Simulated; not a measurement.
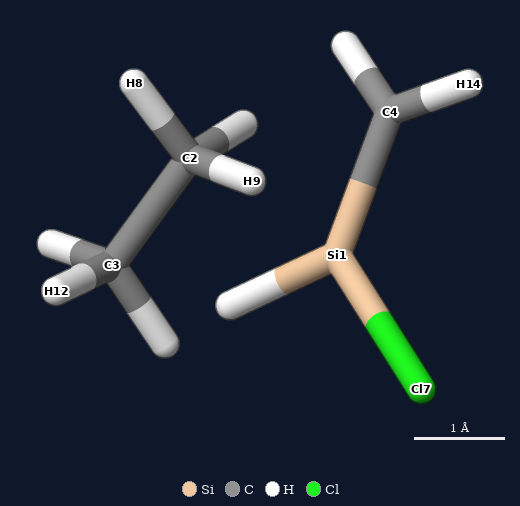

The starting structure (stick view, seen at a tilt; atoms are numbered from 1 in the order of the input).

**Run report: C₃H₉ClSi, geometry relaxation (part 1 of 2)**

System: C₃H₉ClSi.
Method: UKS PBE0-D4/6-31G.

It belongs to a series of runs on one base structure; here: end point B relaxed. Figures and captions count atoms from 1; the log counts them from 0 in places.

Output:
```
The last accepted step is kept in [file] (removed where the run ends without a failure and the disk answers)
Engine: dft, x86_64-unknown-linux-gnu
Functional definition: PBE0
  parameter a = 0.25
  parameter kappa = 0.804
  parameter beta = 0.06672455060314922
  exchange = (1 - a)*pbe_x(kappa = kappa, mu = beta*pi^2/3) + a*exact_x
  correlation = pbe_c(beta = beta)
1017 factors; integrals over basis functions are off by at most 1.9e-4 eV
mean field evaluation 1: about -23633.4006 eV, gradient 4.2e1 eV
mean field evaluation 2: about -23620.1858 eV, gradient 5.7e1 eV
mean field evaluation 4: about -23642.8667 eV, gradient 3.2e0 eV
mean field evaluation 8: about -23642.9087 eV, gradient 7.2e-2 eV
mean field evaluation 16: about -23641.7407 eV, gradient 4.5e0 eV
mean field -23642.90877244 eV, -868.8608716481 hartree, gradient 3.4e-5 eV, S^2 0.000000; 1 other end points of the search recorded, 0 dependent functions left out
the calculation of the forces begins
reference -23642.90879583 eV, -868.8608725077 hartree; 29, 29 occupied and 42, 42 virtual orbitals, 1017 factors
relax step   1: F+E_penalty+E_count = -23643.18499057 eV  Δ(F+E_penalty+E_count) = +0.000e0 eV  max|allowed force component| = 9.106e-1 eV/Å  Δτ_max = 0.0000 Å  (38 SCF iters, accepted)
these checks for a lower state are left out or cut short: starts, cluster_reference, orbital_swaps, neighbouring_geometries, increment
1017 factors; integrals over basis functions are off by at most 1.9e-4 eV
mean field -23643.04095728 eV, -868.8657293512 hartree, gradient 1.6e-5 eV, S^2 0.000000; 0 other end points of the search recorded, 0 dependent functions left out
[... from here on the field's lines of each further geometry are left out, up to the last ...]
relax step   2: F+E_penalty+E_count = -23643.30289755 eV  Δ(F+E_penalty+E_count) = -1.179e-1 eV  max|allowed force component| = 8.497e-1 eV/Å  Δτ_max = 0.1948 Å  (31 SCF iters, accepted)
relax step   3: F+E_penalty+E_count = -23643.40727274 eV  Δ(F+E_penalty+E_count) = -1.044e-1 eV  max|allowed force component| = 4.338e-1 eV/Å  Δτ_max = 0.1813 Å  (30 SCF iters, accepted)
relax step   4: F+E_penalty+E_count = -23643.42220362 eV  Δ(F+E_penalty+E_count) = -1.493e-2 eV  max|allowed force component| = 5.815e-1 eV/Å  Δτ_max = 0.1193 Å  (27 SCF iters, accepted)
relax step   5: F+E_penalty+E_count = -23643.43125264 eV  Δ(F+E_penalty+E_count) = -9.049e-3 eV  max|allowed force component| = 5.956e-1 eV/Å  Δτ_max = 0.2000 Å  (31 SCF iters, accepted)
relax step   6: F+E_penalty+E_count = -23643.44492128 eV  Δ(F+E_penalty+E_count) = -1.367e-2 eV  max|allowed force component| = 9.023e-2 eV/Å  Δτ_max = 0.1381 Å  (31 SCF iters, accepted)
relax step   7: F+E_penalty+E_count = -23643.44726995 eV  Δ(F+E_penalty+E_count) = -2.349e-3 eV  max|allowed force component| = 1.448e-1 eV/Å  Δτ_max = 0.2000 Å  (30 SCF iters, accepted)
relax step   8: F+E_penalty+E_count = -23643.45119668 eV  Δ(F+E_penalty+E_count) = -3.927e-3 eV  max|allowed force component| = 7.800e-2 eV/Å  Δτ_max = 0.1269 Å  (30 SCF iters, accepted)
relax step   9: F+E_penalty+E_count = -23643.45319057 eV  Δ(F+E_penalty+E_count) = -1.994e-3 eV  max|allowed force component| = 4.996e-2 eV/Å  Δτ_max = 0.0387 Å  (29 SCF iters, accepted)
relax step  10: F+E_penalty+E_count = -23643.45359348 eV  Δ(F+E_penalty+E_count) = -4.029e-4 eV  max|allowed force component| = 2.201e-2 eV/Å  Δτ_max = 0.0274 Å  (29 SCF iters, accepted)
relax step  11: F+E_penalty+E_count = -23643.45389926 eV  Δ(F+E_penalty+E_count) = -3.058e-4 eV  max|allowed force component| = 2.121e-2 eV/Å  Δτ_max = 0.0369 Å  (29 SCF iters, accepted)
relax step  12: F+E_penalty+E_count = -23643.45366576 eV  Δ(F+E_penalty+E_count) = +2.335e-4 eV  max|allowed force component| = 5.076e-2 eV/Å  Δτ_max = 0.0575 Å  (31 SCF iters, rejected (line search))
relax step  13: F+E_penalty+E_count = -23643.45428490 eV  Δ(F+E_penalty+E_count) = -3.856e-4 eV  max|allowed force component| = 1.342e-2 eV/Å  Δτ_max = 0.0285 Å  (29 SCF iters, accepted)
the calculation of the forces begins
reference -23643.21617295 eV, -868.8721684084 hartree; 29, 29 occupied and 42, 42 virtual orbitals, 1017 factors
relax step  14: F+E_penalty+E_count = -23643.45448819 eV  Δ(F+E_penalty+E_count) = -2.033e-4 eV  max|allowed force component| = 2.565e-2 eV/Å  Δτ_max = 0.0405 Å  (29 SCF iters, accepted)
```

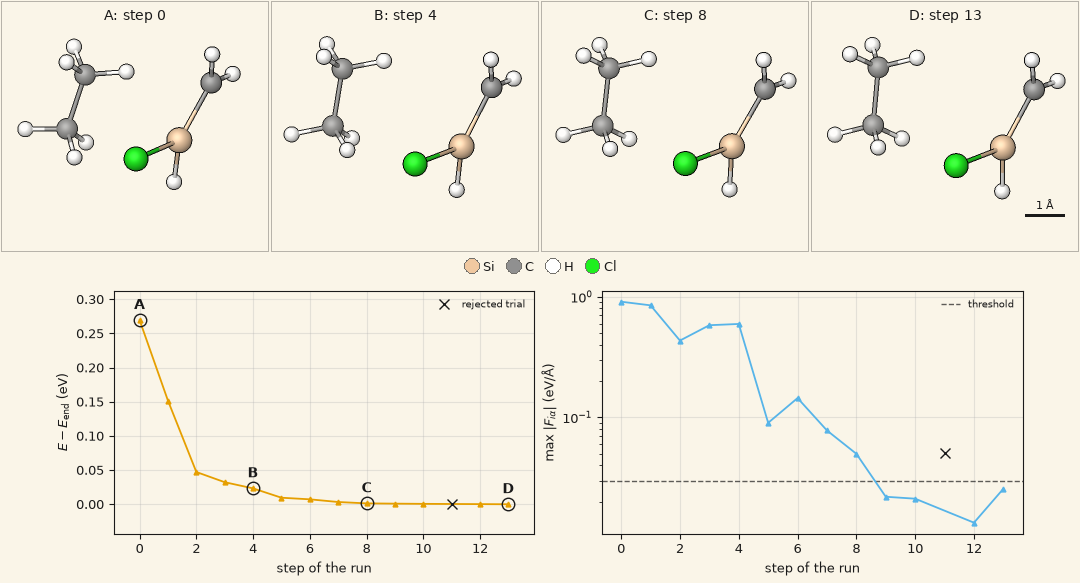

Frames of the relaxation (ball-and-stick view, seen at a tilt) above the curves, on which the letters mark them (the first geometry is step 0 here and step 1 in the log).

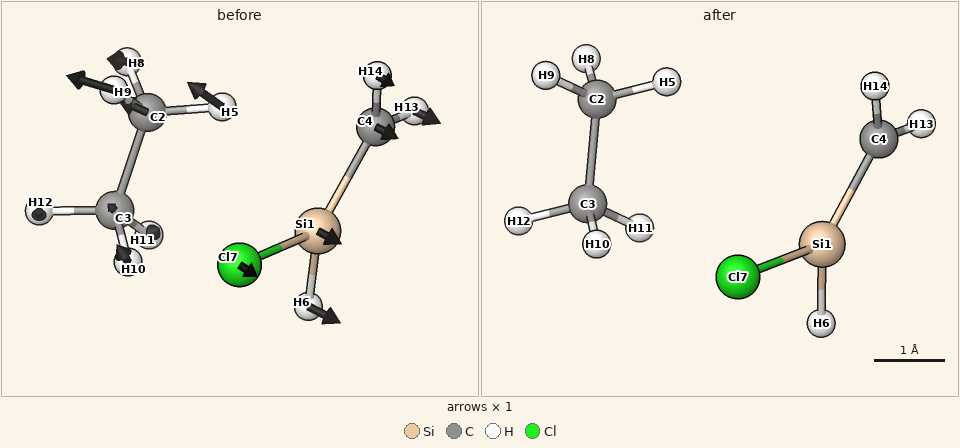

Before (left) and after (right) the relaxation, at one scale (ball-and-stick view, seen at a tilt). The black arrows give the displacements, at true length. Over 13 geometry steps the energy falls by 0.269 eV. Largest force component: 0.91 eV/Å at the start, 0.026 eV/Å at the end. The line search rejected the trial step at point 11 (counted from 0) and went back. The largest move after the best rigid fit is that of H9, 0.78 Å. By element the largest moves are H 0.78 Å, C 0.48 Å, Si 0.40 Å, Cl 0.32 Å. Among the contacts that change: C2–H5 1.084 → 1.097 Å, C2–H8 1.102 → 1.097 Å, Si1–C4 1.712 → 1.717 Å. Among the angles that change: C3–C2–H5 113.6° → 111.3°. (Atoms are counted from 1 in the order of the input.)

```
1017 factors; integrals over basis functions are off by at most 2.1e-4 eV
mean field -23643.21614825 eV, -868.8721675008 hartree, gradient 7.3e-5 eV, S^2 0.000000; 2 other end points of the search recorded, 0 dependent functions left out
the calculation of the forces begins
reference -23643.21617295 eV, -868.8721684084 hartree; 29, 29 occupied and 42, 42 virtual orbitals, 1017 factors
Total energy: -23643.45451289 eV, -868.8809272396 hartree
Atom 0 at     0.265652     0.966394     1.942431 Å, force    -0.007261    -0.003312    -0.000745 eV/Å
Atom 1 at    -0.212342    -0.608352    -1.751684 Å, force     0.010128     0.016829    -0.022428 eV/Å
Atom 2 at    -0.968562    -1.395100    -0.684198 Å, force    -0.004064    -0.005738    -0.002448 eV/Å
Atom 3 at     1.684246     1.668117     1.276712 Å, force    -0.005473     0.004208     0.005262 eV/Å
Atom 4 at     0.413069     0.172375    -1.301820 Å, force    -0.015535    -0.021270    -0.012133 eV/Å
Atom 5 at     0.134536    -0.258628     2.773203 Å, force     0.005872     0.005661    -0.002924 eV/Å
Atom 6 at    -1.669071     1.861118     1.617797 Å, force     0.003311     0.001181     0.001579 eV/Å
Atom 7 at     0.443994    -1.262680    -2.337831 Å, force    -0.017937     0.021326     0.014002 eV/Å
Atom 8 at    -0.904604    -0.120336    -2.447774 Å, force     0.025650    -0.014836     0.017895 eV/Å
Atom 9 at    -1.644794    -0.745747    -0.115414 Å, force     0.006519    -0.007499    -0.001520 eV/Å
Atom 10 at    -0.279135    -1.871576     0.023891 Å, force    -0.009524     0.004200    -0.001868 eV/Å
Atom 11 at    -1.578377    -2.189153    -1.130209 Å, force     0.006895     0.007452     0.008482 eV/Å
Atom 12 at     2.652274     1.209302     1.452309 Å, force     0.001648    -0.002710    -0.003791 eV/Å
Atom 13 at     1.663116     2.574265     0.682485 Å, force    -0.000228    -0.005491     0.000637 eV/Å
Dipole moment:     0.405088    -0.256782     0.095995 e Å
```

Trajectory as extended XYZ (Å, eV, eV/Å), 14 frames, from step=1 to step=14:
```
14
Properties=species:S:1:pos:R:3:forces:R:3 step=1 energy=-23643.18499
Si    0.1493    0.8623    1.5801    0.0117   0.2287   0.5388
C    -0.0691   -0.4221   -1.3309   -0.3295  -0.3525  -0.9106
C    -0.9334   -1.4150   -0.5546    0.0433  -0.1020   0.0952
C     1.5736    1.5597    0.9349    0.1157   0.2905   0.2515
H     0.6450    0.1085   -0.7119    0.0960  -0.0622  -0.0854
H    -0.0089   -0.4363    2.2822    0.0021   0.0129   0.0056
Cl   -1.7643    1.8254    1.3431    0.0136   0.0066  -0.0055
H     0.5001   -0.9449   -2.1158   -0.0939   0.0758   0.0972
H    -0.6977    0.3312   -1.8332    0.1162  -0.1130   0.0974
H    -1.5854   -0.9179    0.1793    0.0563  -0.0748  -0.0877
H    -0.3212   -2.1584   -0.0191   -0.0991   0.1277  -0.0721
H    -1.5923   -1.9652   -1.2369    0.0122   0.0179   0.0461
H     2.5262    1.0577    1.0613    0.0602  -0.0179   0.0205
H     1.5782    2.5151    0.4214   -0.0047  -0.0376   0.0089
14
Properties=species:S:1:pos:R:3:forces:R:3 step=2 energy=-23643.30290
Si    0.1777    0.9562    1.7434   -0.1151  -0.0715   0.0560
C    -0.0930   -0.4829   -1.4362   -0.1573  -0.0530  -0.1267
C    -0.9403   -1.4423   -0.5985   -0.0065  -0.0466  -0.0489
C     1.6046    1.6554    1.1017    0.3146  -0.0897  -0.8497
H     0.6459    0.0420   -0.8343    0.1205   0.0657   0.1063
H     0.0014   -0.3863    2.3603    0.0387   0.1182   0.1378
Cl   -1.7477    1.8747    1.4192    0.0374   0.0438   0.0823
H     0.4592   -1.0138   -2.2195   -0.1044  -0.0415  -0.0451
H    -0.7173    0.2851   -1.9111    0.0228  -0.1135  -0.0364
H    -1.5708   -0.9210    0.1356    0.0874   0.0357  -0.0923
H    -0.3209   -2.1651   -0.0498   -0.0184   0.0453  -0.0740
H    -1.6192   -2.0098   -1.2439   -0.0172  -0.0533   0.0333
H     2.5362    1.0769    1.0919   -0.2263   0.3032   0.3127
H     1.5842    2.5309    0.4411    0.0238  -0.1427   0.5446
14
Properties=species:S:1:pos:R:3:forces:R:3 step=3 energy=-23643.40727
Si    0.2100    1.0076    1.7908   -0.0977  -0.0661   0.0157
C    -0.1259   -0.5429   -1.5058   -0.1979  -0.0924  -0.2789
C    -0.9677   -1.4907   -0.6522    0.0011  -0.0339   0.0457
C     1.6320    1.6930    1.1244    0.4338   0.2077  -0.2549
H     0.6226   -0.0109   -0.9236    0.1414   0.0944   0.1728
H     0.0411   -0.3140    2.4498    0.0178   0.0475   0.0553
Cl   -1.7105    1.9441    1.5007    0.0140   0.0099   0.0265
H     0.4087   -1.0910   -2.2925   -0.0799   0.0203   0.0199
H    -0.7560    0.2158   -1.9908    0.0548  -0.1097   0.0108
H    -1.5830   -0.9557    0.0852    0.0939   0.0174  -0.0650
H    -0.3434   -2.2131   -0.1071   -0.0461   0.0707  -0.0678
H    -1.6595   -2.0610   -1.2816   -0.0058  -0.0339   0.0240
H     2.5944    1.1798    1.2293   -0.3057   0.1766   0.0372
H     1.6373    2.6392    0.5735   -0.0237  -0.3086   0.2587
14
Properties=species:S:1:pos:R:3:forces:R:3 step=4 energy=-23643.42220
Si    0.2288    1.0260    1.8046   -0.0749  -0.0494   0.0283
C    -0.1490   -0.5776   -1.5515   -0.2123  -0.1112  -0.3370
C    -0.9829   -1.5123   -0.6772   -0.0007  -0.0270   0.0892
C     1.6552    1.7260    1.1621    0.5815   0.3323  -0.0713
H     0.6062   -0.0378   -0.9847    0.1470   0.1008   0.1772
H     0.0662   -0.2847    2.4861    0.0063   0.0249   0.0186
Cl   -1.6896    1.9702    1.5299    0.0035  -0.0110  -0.0054
H     0.3733   -1.1401   -2.3378   -0.0617   0.0512   0.0550
H    -0.7844    0.1722   -2.0441    0.0676  -0.1030   0.0348
H    -1.5833   -0.9627    0.0620    0.0875  -0.0049  -0.0610
H    -0.3527   -2.2302   -0.1324   -0.0566   0.0763  -0.0631
H    -1.6866   -2.0891   -1.2882    0.0050  -0.0140   0.0231
H     2.6308    1.2448    1.3225   -0.4411   0.1577  -0.0884
H     1.6680    2.6954    0.6486   -0.0510  -0.4227   0.2000
```

Run time: the PBE0-D4/6-31G relaxation behind this (14 atoms in its input) took 32 s on 2 threads of Intel Xeon 6975P-C (Granite Rapids), with a peak memory of 0.28 GiB. Command: `dft run input.yaml --threads 2 --pin off --max-ram 3072MiB --backend cpu --events-out ev --progress --plain --runs-dir out`. The host was shared, so the time is rough. The program was a development build.
